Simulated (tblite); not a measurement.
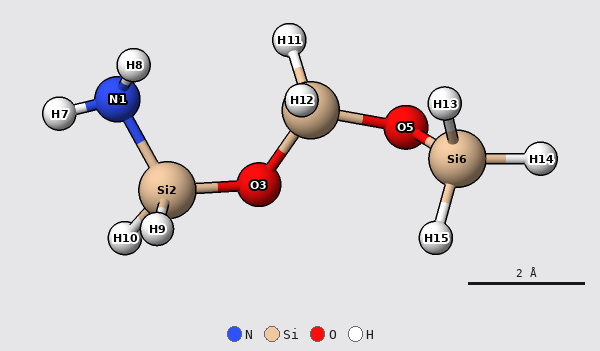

**Figure 1.** The input geometry (ball-and-stick view, seen at a tilt; atoms are numbered from 1 in the order of the input). Bond lengths as drawn: H–N 1.05 Å, H–Si 1.47 to 1.49 Å, N–Si 1.80 Å and O–Si 1.67 to 1.72 Å.

Geometry relaxation of Si3NH9O2 (part 1 of 4)

- system: Si3NH9O2, SMILES N[SiH2]O[SiH2]O[SiH3]
- method: GFN2-xTB geometry optimisation, gas phase (tblite 0.8.0)

It belongs to a series of runs on one base structure; here: H on Si replaced by NH2.

## The program's output
```
step      E/eV     max force
  0    -572.35151    2.745
  1    -572.67417    1.826
  2    -572.91269    1.123
  3    -572.96778    0.794
  4    -573.05489    0.616
  5    -573.08210    0.625
  6    -573.20807    0.480
  7    -573.22264    0.359
  8    -573.26069    0.430
  9    -573.29000    0.458
 10    -573.32687    0.437
 11    -573.34582    0.302
 12    -573.35640    0.279
 13    -573.36595    0.259
 14    -573.38146    0.357
 15    -573.39957    0.316
 16    -573.41642    0.358
 17    -573.42997    0.305
 18    -573.44122    0.260
 19    -573.44960    0.249
 20    -573.45591    0.230
 21    -573.46490    0.257
 22    -573.47339    0.274
 23    -573.48113    0.246
 24    -573.48820    0.220
 25    -573.49571    0.278
 26    -573.50346    0.314
 27    -573.51094    0.221
 28    -573.51658    0.192
 29    -573.52037    0.186
 30    -573.52427    0.201
 31    -573.52889    0.184
 32    -573.53303    0.204
 33    -573.53608    0.189
 34    -573.53910    0.123
 35    -573.54192    0.123
 36    -573.54432    0.122
 37    -573.54683    0.128
 38    -573.54915    0.165
 39    -573.55139    0.155
 40    -573.55301    0.081
 41    -573.55387    0.057
 42    -573.55456    0.088
 43    -573.55550    0.105
 44    -573.55644    0.078
 45    -573.55706    0.042
 46    -573.55740    0.038
 47    -573.55770    0.047
 48    -573.55812    0.057
 49    -573.55872    0.054
 50    -573.55935    0.050
 51    -573.55990    0.050
 52    -573.56041    0.052
 53    -573.56102    0.066
 54    -573.56182    0.078
 55    -573.56296    0.117
 56    -573.56427    0.107
 57    -573.56563    0.082
 58    -573.56656    0.087
 59    -573.56749    0.102
 60    -573.56930    0.124
 61    -573.57207    0.143
 62    -573.57466    0.130
 63    -573.57631    0.096
 64    -573.55177    0.951
 65    -573.57720    0.042
 66    -573.57743    0.048
 67    -573.57805    0.068
 68    -573.57846    0.088
 69    -573.57883    0.067
 70    -573.57941    0.036
 71    -573.57964    0.029
 72    -573.57979    0.045
 73    -573.57986    0.020
 74    -573.57992    0.020
 75    -573.57997    0.021
 76    -573.58003    0.020
 77    -573.58011    0.017
 78    -573.58023    0.027
 79    -573.58030    0.017
 80    -573.58037    0.015
 81    -573.58041    0.016
 82    -573.58045    0.015
 83    -573.58049    0.018
 84    -573.58055    0.018
 85    -573.58065    0.028
 86    -573.58079    0.034
 87    -573.58095    0.038
 88    -573.58107    0.030
 89    -573.58114    0.020
 90    -573.58122    0.026
 91    -573.58136    0.035
 92    -573.58155    0.049
 93    -573.58173    0.044
 94    -573.58185    0.028
 95    -573.58192    0.018
 96    -573.58196    0.023
 97    -573.58202    0.025
 98    -573.58212    0.027
 99    -573.58224    0.024
100    -573.58234    0.020
101    -573.58240    0.019
102    -573.58245    0.030
103    -573.58252    0.030
104    -573.58277    0.035
105    -573.58320    0.042
106    -573.58378    0.050
107    -573.58434    0.052
108    -573.58461    0.036
109    -573.58482    0.039
110    -573.58494    0.024
111    -573.58506    0.020
112    -573.58516    0.023
113    -573.58526    0.025
114    -573.58542    0.029
115    -573.58561    0.031
116    -573.58577    0.027
117    -573.58584    0.019
118    -573.58587    0.018
119    -573.58591    0.018
120    -573.58599    0.018
121    -573.58610    0.021
122    -573.58621    0.019
123    -573.58629    0.020
124    -573.58633    0.017
125    -573.58636    0.015
126    -573.58641    0.018
127    -573.58653    0.034
128    -573.58674    0.052
129    -573.58707    0.061
130    -573.58746    0.048
131    -573.58780    0.043
132    -573.58803    0.044
133    -573.58821    0.059
134    -573.58848    0.047
135    -573.58910    0.056
136    -573.58985    0.061
137    -573.59023    0.154
138    -573.58690    0.291
139    -573.59139    0.048
140    -573.59190    0.061
141    -573.59225    0.043
142    -573.59234    0.092
143    -573.59272    0.025
144    -573.59285    0.028
145    -573.59324    0.078
146    -573.59358    0.049
147    -573.59409    0.032
148    -573.59133    0.264
149    -573.59486    0.070
150    -573.59555    0.058
151    -573.59104    0.394
152    -573.59652    0.054
153    -573.59738    0.076
154    -573.59254    0.426
155    -573.59856    0.104
156    -573.59929    0.122
157    -573.59819    0.314
158    -573.60031    0.155
159    -573.60069    0.167
160    -573.60175    0.239
161    -573.60266    0.204
162    -573.60563    0.179
163    -573.60903    0.168
164    -573.60845    0.288
165    -573.61484    0.215
166    -573.61754    0.111
167    -573.61792    0.270
168    -573.62107    0.067
169    -573.62172    0.072
170    -573.62225    0.074
171    -573.62260    0.054
172    -573.62299    0.063
173    -573.62321    0.041
174    -573.62337    0.040
175    -573.62348    0.026
176    -573.62355    0.023
177    -573.62364    0.024
178    -573.62372    0.019
179    -573.62378    0.017
180    -573.62386    0.019
181    -573.62394    0.020
182    -573.62401    0.020
183    -573.62406    0.016
184    -573.62412    0.017
185    -573.62418    0.021
186    -573.62425    0.023
187    -573.62431    0.021
188    -573.62435    0.021
189    -573.62439    0.020
190    -573.62443    0.017
191    -573.62448    0.016
192    -573.62454    0.018
193    -573.62461    0.023
194    -573.62468    0.032
195    -573.62477    0.040
196    -573.62488    0.046
197    -573.62501    0.048
198    -573.62519    0.043
199    -573.62538    0.039
200    -573.62558    0.039
201    -573.62575    0.040
202    -573.62593    0.038
203    -573.62614    0.039
204    -573.62643    0.042
205    -573.62686    0.042
206    -573.62737    0.046
207    -573.62795    0.108
208    -573.62864    0.058
209    -573.62918    0.052
210    -573.62937    0.050
211    -573.62952    0.053
212    -573.62965    0.034
213    -573.62972    0.035
214    -573.62982    0.024
215    -573.62992    0.026
216    -573.63003    0.035
217    -573.63016    0.032
218    -573.63028    0.027
219    -573.63038    0.032
220    -573.63045    0.022
221    -573.63051    0.020
222    -573.63057    0.017
223    -573.63061    0.017
224    -573.63065    0.024
225    -573.63069    0.024
226    -573.63074    0.017
227    -573.63078    0.015
228    -573.63082    0.021
229    -573.63087    0.030
230    -573.63094    0.033
231    -573.63104    0.033
232    -573.63121    0.034
233    -573.63148    0.053
234    -573.63186    0.062
235    -573.63227    0.074
236    -573.63250    0.051
237    -573.63286    0.040
238    -573.63304    0.029
239    -573.63328    0.017
240    -573.63333    0.015
241    -573.63339    0.012
242    -573.63342    0.026
243    -573.63345    0.015
244    -573.63349    0.010
245    -573.63352    0.015
246    -573.63353    0.014
247    -573.63354    0.010
248    -573.63356    0.008
```

## Trajectory as extended XYZ (Å, eV, eV/Å), 53 of the 249 frames kept, from step=0 to step=248
```
15
Properties=species:S:1:pos:R:3:forces:R:3 step=0 energy=-572.35151
N     2.8518   -0.7825   -0.5412   -0.1370   1.0440   1.5190
Si    2.0047    0.8094   -0.4933    0.5210  -0.4150  -0.4460
O     0.4621    0.7824   -1.1376    0.2060  -1.7850   1.5370
Si   -0.5033   -0.5404   -0.6863   -0.7500   0.9970  -1.8010
O    -2.1163   -0.1859   -1.1658    0.9860   0.1350   2.5580
Si   -3.1162    0.2646    0.1495    0.2650  -0.3340  -0.8650
H     3.8486   -0.5631   -0.3040   -1.1520  -0.6340  -0.3420
H     2.4942   -1.4348    0.2034    0.5690   0.7640  -1.1140
H     2.0818    1.3697    0.8813   -0.4270  -0.1760  -0.2280
H     2.8315    1.7029   -1.3176   -0.3850  -0.2050  -0.1160
H    -0.0815   -1.7011   -1.5048   -0.2680   0.4460   0.2740
H    -0.4683   -0.8350    0.7554    0.1430   0.1850  -0.2880
H    -3.0007   -0.7858    1.1926    0.0520   0.2800  -0.2360
H    -4.5357    0.3095   -0.2123    0.2550  -0.1010  -0.3820
H    -2.7571    1.5981    0.6531    0.1230  -0.2010  -0.0690
15
Properties=species:S:1:pos:R:3:forces:R:3 step=5 energy=-573.08210
N     2.8343   -0.6971   -0.4725    0.2110  -0.1290   0.0660
Si    2.0406    0.8301   -0.4798    0.2720  -0.0610   0.0320
O     0.5192    0.6691   -1.0165   -0.1750   0.0120  -0.0580
Si   -0.5086   -0.5400   -0.7238   -0.1410   0.1110  -0.1750
O    -2.0658   -0.1536   -1.0025    0.1180   0.1090   0.0800
Si   -3.1341    0.2687    0.1620    0.0520  -0.0050  -0.0920
H     3.8287   -0.6176   -0.3328    0.1200  -0.1260  -0.0950
H     2.4986   -1.4209    0.1473   -0.1310   0.0440  -0.1320
H     2.0156    1.3643    0.8606   -0.2170   0.3280   0.4470
H     2.7865    1.6902   -1.3667   -0.0810   0.1010  -0.3270
H    -0.1241   -1.6771   -1.5129   -0.1350  -0.2390  -0.3470
H    -0.4448   -0.8144    0.6856    0.1700  -0.2190   0.5600
H    -2.9983   -0.7587    1.1750   -0.0660  -0.1470   0.3010
H    -4.5082    0.2905   -0.2937   -0.0440  -0.0780  -0.4260
H    -2.7440    1.5745    0.6431    0.0460   0.3020   0.1660
15
Properties=species:S:1:pos:R:3:forces:R:3 step=10 energy=-573.32687
N     2.9017   -0.6345   -0.4248   -0.0140  -0.0440  -0.0830
Si    2.0809    0.8701   -0.4207    0.1980   0.3020   0.0160
O     0.5703    0.5993   -0.9522   -0.2740  -0.1540  -0.0150
Si   -0.4737   -0.5937   -0.6791    0.0750  -0.1840   0.2790
O    -1.9946   -0.0870   -0.8983    0.0130  -0.0180   0.1100
Si   -3.1394    0.2974    0.1910    0.0890   0.1000   0.2000
H     3.8968   -0.7425   -0.3764    0.1490   0.1880   0.0300
H     2.4572   -1.3965    0.0479   -0.1420  -0.2730   0.1050
H     1.9012    1.4914    0.9092    0.1430  -0.0100  -0.2140
H     2.6694    1.6779   -1.4802    0.0120   0.0520   0.1080
H    -0.2766   -1.6792   -1.6344   -0.0340   0.1070   0.1060
H    -0.3406   -0.9368    0.7610    0.0140  -0.1270  -0.4180
H    -3.0761   -0.7263    1.2589   -0.1170   0.2410  -0.1530
H    -4.4002    0.2379   -0.5395    0.0870   0.0160  -0.0500
H    -2.7807    1.6304    0.7101   -0.1990  -0.1950  -0.0200
15
Properties=species:S:1:pos:R:3:forces:R:3 step=14 energy=-573.38146
N     2.9165   -0.6257   -0.4096    0.0030  -0.0680   0.0300
Si    2.0923    0.8847   -0.4200   -0.1170  -0.1750  -0.1300
O     0.5699    0.5619   -0.9302    0.2460   0.0890   0.1220
Si   -0.4607   -0.6305   -0.6424   -0.0110   0.0680  -0.2540
O    -1.9621   -0.0778   -0.8441   -0.0070   0.0030   0.0530
Si   -3.1304    0.3156    0.2003   -0.1890   0.0030  -0.1010
H     3.9188   -0.7419   -0.3766   -0.2230   0.1520   0.0790
H     2.4422   -1.4088    0.0165    0.1380   0.0470  -0.0580
H     1.9093    1.5394    0.8804    0.1270   0.0280  -0.0260
H     2.6409    1.6918   -1.4891    0.0930   0.1150  -0.0410
H    -0.3338   -1.6576   -1.6492    0.0650  -0.1840  -0.0980
H    -0.3006   -1.0291    0.7390    0.0500  -0.2530   0.2470
H    -3.1350   -0.6720    1.2694   -0.0620  -0.1050   0.1580
H    -4.3305    0.2286   -0.6127   -0.0860   0.0420  -0.0690
H    -2.8412    1.6293    0.7406   -0.0280   0.2360   0.0870
15
Properties=species:S:1:pos:R:3:forces:R:3 step=19 energy=-573.44960
N     2.9131   -0.6254   -0.4044    0.1090   0.1100  -0.1770
Si    2.1126    0.8865   -0.4522    0.0040   0.1060   0.0420
O     0.5901    0.5220   -0.8735   -0.2220  -0.0470  -0.0700
Si   -0.4410   -0.6844   -0.6322   -0.0480  -0.0760   0.1350
O    -1.9264   -0.0652   -0.7378   -0.0100   0.0130   0.1220
Si   -3.1714    0.3514    0.2101    0.0480   0.0020   0.1020
H     3.9096   -0.6768   -0.3383    0.2140  -0.0770   0.1010
H     2.4621   -1.4380   -0.0246   -0.0040  -0.0170   0.0400
H     1.9843    1.6008    0.8176    0.0830   0.0400   0.1230
H     2.6430    1.7446   -1.5027    0.0210  -0.1080  -0.0620
H    -0.3751   -1.6812   -1.6874    0.0600   0.0210  -0.0440
H    -0.2398   -1.2287    0.7198   -0.0220   0.0020  -0.1570
H    -3.2413   -0.6158    1.3118   -0.0830   0.0060  -0.0480
H    -4.2785    0.2387   -0.7267   -0.1060   0.0720   0.0250
H    -2.9458    1.6795    0.7928   -0.0440  -0.0470  -0.1300
15
Properties=species:S:1:pos:R:3:forces:R:3 step=24 energy=-573.48820
N     2.9514   -0.6051   -0.4491    0.0670  -0.0520   0.0620
Si    2.1040    0.8951   -0.4621    0.1640  -0.0230   0.0200
O     0.5720    0.4952   -0.8479    0.1940   0.0080   0.1030
Si   -0.4456   -0.7310   -0.6205    0.0230   0.0560  -0.0520
O    -1.9111   -0.0620   -0.6343   -0.0380  -0.0750   0.0110
Si   -3.2089    0.3667    0.2293   -0.1030  -0.0300  -0.0850
H     3.9416   -0.6543   -0.2744   -0.0170   0.1230  -0.0130
H     2.5012   -1.4171   -0.0524   -0.0230   0.1070  -0.0500
H     2.0659    1.6378    0.8121   -0.0630  -0.1110  -0.0790
H     2.6518    1.7301   -1.5299   -0.1190  -0.1240  -0.0160
H    -0.3719   -1.6842   -1.7196   -0.0400   0.0950  -0.0220
H    -0.2122   -1.3571    0.6786    0.0020  -0.0140   0.0410
H    -3.3381   -0.5922    1.3273   -0.0890  -0.0200   0.0030
H    -4.2845    0.2777   -0.7613    0.0320   0.0240   0.1170
H    -3.0199    1.7083    0.7766    0.0110   0.0370  -0.0400
15
Properties=species:S:1:pos:R:3:forces:R:3 step=29 energy=-573.52037
N     3.0269   -0.5730   -0.4606    0.0220   0.0010   0.0270
Si    2.1497    0.9029   -0.4575   -0.0610  -0.0750  -0.0400
O     0.6230    0.4291   -0.7571   -0.0380   0.0270   0.0030
Si   -0.4350   -0.7709   -0.5993    0.0250   0.0060   0.0490
O    -1.8825   -0.0734   -0.4753   -0.0080  -0.0550  -0.0460
Si   -3.2575    0.3811    0.2408    0.0700   0.0130   0.0550
H     4.0018   -0.6200   -0.2219    0.0090  -0.0010   0.0280
H     2.5207   -1.3723   -0.1176    0.1330  -0.1240   0.0390
H     2.0997    1.6677    0.7898    0.0150   0.0050   0.0480
H     2.5926    1.6779   -1.6000    0.0080   0.1030  -0.1230
H    -0.4268   -1.6297   -1.7781   -0.0410   0.1270  -0.0070
H    -0.1622   -1.5135    0.6318   -0.0240   0.0030   0.0240
H    -3.4947   -0.5504    1.3447   -0.0750  -0.0120  -0.0200
H    -4.2537    0.3104   -0.8196   -0.0770  -0.0410  -0.0290
H    -3.1064    1.7421    0.7523    0.0420   0.0230  -0.0070
15
Properties=species:S:1:pos:R:3:forces:R:3 step=33 energy=-573.53608
N     3.0643   -0.5734   -0.4658    0.0450  -0.0180   0.0770
Si    2.1664    0.8934   -0.4783   -0.0360   0.0230  -0.0340
O     0.6291    0.4233   -0.7239   -0.0020   0.0360   0.0370
Si   -0.4270   -0.7779   -0.5766   -0.1380  -0.0360  -0.0710
O    -1.8893   -0.1104   -0.4353   -0.0930   0.0460   0.0970
Si   -3.2683    0.3872    0.2512   -0.1390  -0.0320  -0.1240
H     4.0288   -0.5763   -0.1780   -0.0230  -0.0310  -0.0310
H     2.5825   -1.3910   -0.1227    0.1240   0.0120  -0.0090
H     2.1411    1.6564    0.7765    0.0290   0.0040  -0.0410
H     2.5733    1.6728   -1.6457   -0.0470  -0.0390   0.0640
H    -0.4452   -1.5631   -1.8022   -0.0010   0.0350  -0.0310
H    -0.1596   -1.5788    0.6172    0.0130   0.0450   0.0350
H    -3.5925   -0.5423    1.3407    0.0460   0.0720  -0.0440
H    -4.2790    0.3229   -0.8141    0.1240  -0.0320   0.0680
H    -3.1290    1.7654    0.7293    0.0980  -0.0840   0.0090
15
Properties=species:S:1:pos:R:3:forces:R:3 step=38 energy=-573.54915
N     3.0971   -0.5611   -0.4432    0.0330  -0.0430   0.0050
Si    2.1707    0.8893   -0.4855   -0.0700  -0.1380   0.0570
O     0.6291    0.4065   -0.6809    0.0090  -0.0110  -0.0010
Si   -0.4434   -0.7874   -0.5680    0.0000  -0.0080  -0.0330
O    -1.8985   -0.1180   -0.3789    0.0190  -0.0250   0.0060
Si   -3.2976    0.3919    0.2474    0.0520  -0.0410   0.0120
H     4.0640   -0.5686   -0.1662   -0.0040   0.0770  -0.0390
H     2.6417   -1.4062   -0.1366    0.0060   0.0340  -0.0020
H     2.1576    1.6625    0.7585    0.0420   0.0620   0.0110
H     2.5325    1.6574   -1.6714   -0.0080  -0.0190   0.0100
H    -0.4784   -1.5051   -1.8391   -0.0050   0.0270   0.0810
H    -0.1480   -1.6068    0.6133   -0.0500   0.0480  -0.0940
H    -3.6494   -0.5166    1.3379   -0.0100  -0.0110   0.0390
H    -4.2665    0.3115   -0.8383   -0.0370  -0.0040  -0.0780
H    -3.1153    1.7586    0.7235    0.0250   0.0510   0.0240
15
Properties=species:S:1:pos:R:3:forces:R:3 step=43 energy=-573.55550
N     3.1335   -0.5567   -0.4409   -0.0540   0.0280  -0.0420
Si    2.1718    0.8686   -0.4825    0.0480   0.0930   0.0110
O     0.6307    0.3857   -0.6414   -0.0160   0.0010   0.0030
Si   -0.4553   -0.7975   -0.5651    0.0150   0.0170   0.0380
O    -1.9020   -0.1356   -0.3138   -0.0230  -0.0050  -0.0180
Si   -3.3200    0.3943    0.2489    0.0070   0.0390   0.0380
H     4.0944   -0.5257   -0.1506    0.0360   0.0100  -0.0140
H     2.6949   -1.4129   -0.1473    0.0270  -0.0510   0.0400
H     2.2025    1.6822    0.7378   -0.0070  -0.0030   0.0040
H     2.5001    1.6307   -1.6856   -0.0140  -0.0430   0.0180
H    -0.5035   -1.4590   -1.8580   -0.0240  -0.0350  -0.0410
H    -0.1484   -1.6552    0.5777   -0.0320  -0.0270  -0.0080
H    -3.7199   -0.4927    1.3448    0.0090   0.0140  -0.0200
H    -4.2611    0.3146   -0.8690    0.0400   0.0000   0.0070
H    -3.1221    1.7673    0.7174   -0.0120  -0.0390  -0.0180
```

Timing: the GFN2-xTB geometry optimisation behind this (15 atoms in its input) took 2.9 s on one thread of Arm Neoverse N1, with a peak memory of 0.18 GiB. The host was shared with other jobs, which can slow a run.
